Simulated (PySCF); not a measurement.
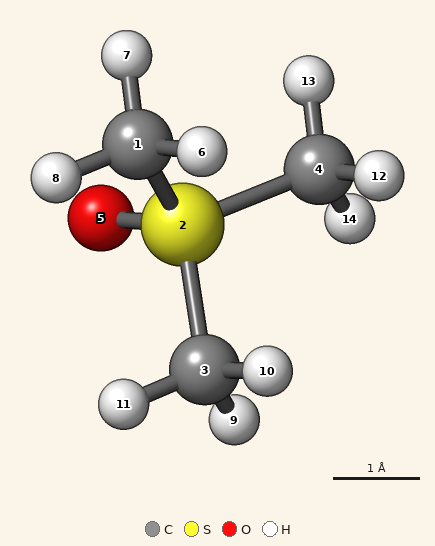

The input geometry (ball-and-stick view, seen at a tilt; atoms are numbered from 1 in the order of the input). Bond lengths as drawn: C–H 1.08 to 1.09 Å, C–S 1.80 Å and O–S 1.42 Å.

## C$_{3}$H$_{9}$OS (charge +1): NMR shielding calculation

The run: NMR shielding calculation of C$_{3}$H$_{9}$OS, charge +1, SMILES C[S+](C)(C)=O. Method and program: GIAO PBE0/pcSseg-1 NMR shielding, non-relativistic, gas phase (PySCF 2.14.0).

The geometry comes from this level: GFN2-xTB. Figures and captions count atoms from 1; the log counts them from 0 in places.

### Log
```
coarse grid: 11552 points
cycle   1  E = -592.2009211416  dE =  1.169e+00  |g| = 9.290e-01  |ddm| = 3.191e+00
cycle   2  E = -591.5731768239  dE =  6.277e-01  |g| = 2.024e+00  |ddm| = 2.713e+00
cycle   3  E = -592.3620445891  dE = -7.889e-01  |g| = 2.029e-01  |ddm| = 2.115e+00
cycle   4  E = -592.3703438966  dE = -8.299e-03  |g| = 8.311e-02  |ddm| = 2.529e-01
cycle   5  E = -592.3718344794  dE = -1.491e-03  |g| = 5.935e-03  |ddm| = 6.728e-02
cycle   6  E = -592.3718420624  dE = -7.583e-06  |g| = 2.415e-03  |ddm| = 6.739e-03
final grid: 104928 points
cycle   7  E = -592.4146748385  dE = -1.245e-05  |g| = 1.182e-02  |ddm| = 2.274e-02
cycle   8  E = -592.4146295516  dE =  4.529e-05  |g| = 1.915e-02  |ddm| = 2.487e-02
cycle   9  E = -592.4147023873  dE = -7.284e-05  |g| = 3.023e-03  |ddm| = 1.720e-02
cycle  10  E = -592.4147040876  dE = -1.700e-06  |g| = 1.598e-04  |ddm| = 2.321e-03
cycle  11  E = -592.4147040936  dE = -6.048e-09  |g| = 4.805e-05  |ddm| = 2.325e-04
cycle  12  E = -592.4147040942  dE = -5.756e-10  |g| = 1.190e-05  |ddm| = 5.900e-05
```

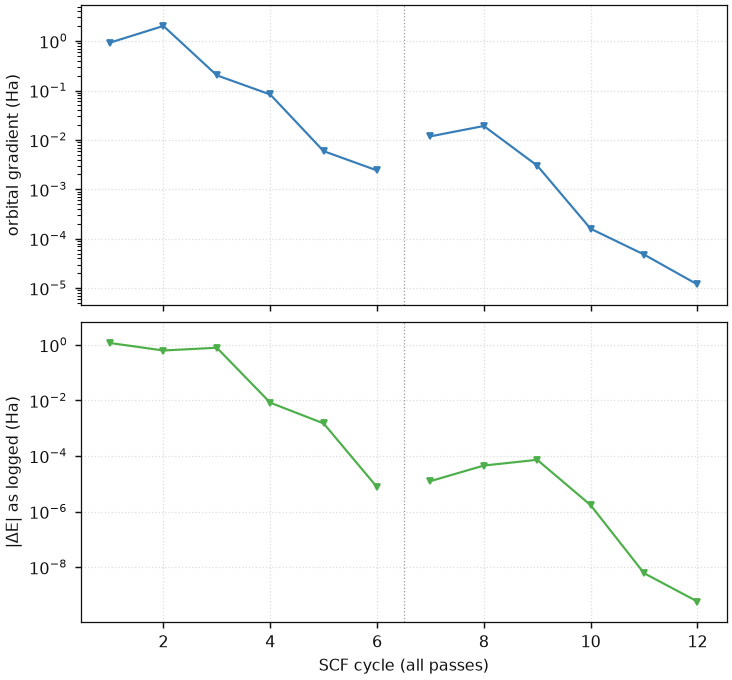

Convergence of the self-consistent field: orbital gradient and size of the energy change against the SCF cycle. The dotted line marks the change from a coarse to the final integration grid. The first 6 cycles use a coarse grid, the final grid takes over at cycle 7, and the field converges after 12 cycles in all.

```
converged SCF energy = -592.4147040942

GIAO shielding tensors (ppm)
atom      isotropic    diamagn.    paramagn.     s11        s22        s33       span
  0 C      139.822     257.024    -117.202    110.377    120.686    188.404     78.027
  1 S      226.178    1055.168    -828.990    121.753    121.865    434.917    313.164
  2 C      139.886     257.016    -117.130    110.490    120.695    188.474     77.983
  3 C      139.816     257.030    -117.214    110.453    120.590    188.405     77.951
  4 O      218.278     394.590    -176.313     14.952    319.865    320.016    305.064
  5 H       28.959      30.901      -1.942     25.704     26.563     34.609      8.905
  6 H       27.765      29.072      -1.306     24.508     25.628     33.160      8.652
  7 H       27.761      29.058      -1.297     24.509     25.613     33.161      8.652
  8 H       27.767      29.065      -1.298     24.509     25.618     33.173      8.664
  9 H       28.968      30.912      -1.944     25.713     26.572     34.618      8.905
 10 H       27.766      29.069      -1.303     24.506     25.623     33.171      8.665
 11 H       28.963      30.908      -1.946     25.709     26.572     34.606      8.897
 12 H       27.763      29.062      -1.298     24.506     25.618     33.166      8.659
 13 H       27.759      29.065      -1.306     24.500     25.621     33.156      8.657
```

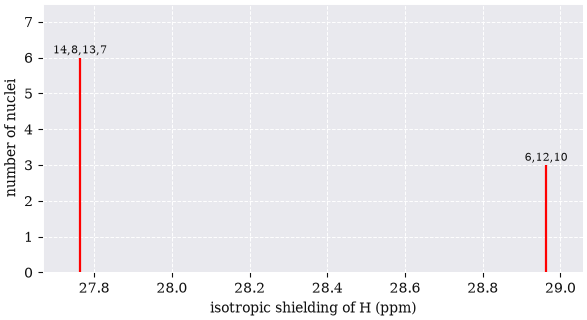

Isotropic shieldings of the hydrogen nuclei in this fixed geometry, labelled by atom number; shielding grows to the right, so chemical shift grows to the left. The least shielded is H14 (27.8 ppm), the most shielded H10 (29.0 ppm).

This output came from the following input.

### Input
```
{"job": {"kind": "nmr", "xc": "PBE0", "basis": "pcSseg-1"}, "charge": 1, "multiplicity": 1}
C      1.612491    -0.301083    -0.338744
S      0.023550    -0.217132     0.497626
C     -1.168877    -1.069365    -0.543040
C     -0.459129     1.513911     0.548432
O      0.085161    -0.784476     1.798841
H      1.525548     0.136669    -1.326466
H      2.345093     0.238132     0.255130
H      1.913663    -1.342689    -0.407205
H     -2.146664    -1.008255    -0.073765
H     -1.187877    -0.608206    -1.523602
H     -0.881089    -2.114137    -0.618372
H     -0.491234     1.908857    -0.460444
H      0.263755     2.058246     1.149591
H     -1.435069     1.589055     1.019852
```

The first line tells a small driver script what to run in PySCF; the rest is the geometry in Å.

Command:
```bash
OMP_NUM_THREADS=1 python <driver script> task.json out
```

### Summary

| quantity | value |
| --- | --- |
| outcome | converged |
| total energy | −592.414704 hartree |
| HOMO | −14.23 eV |
| LUMO | −4.65 eV |
| isotropic shielding, C | 139.8 to 139.9 ppm |
| isotropic shielding, S | 226.2 ppm |
| isotropic shielding, O | 218.3 ppm |
| isotropic shielding, H | 27.8 to 29.0 ppm |
| hardware | 1 CPU thread, shared host |
| wall time | 14 s |
| peak memory | 0.65 GiB |

Hardware: one thread of Arm Neoverse V1. The machine was shared with other jobs.
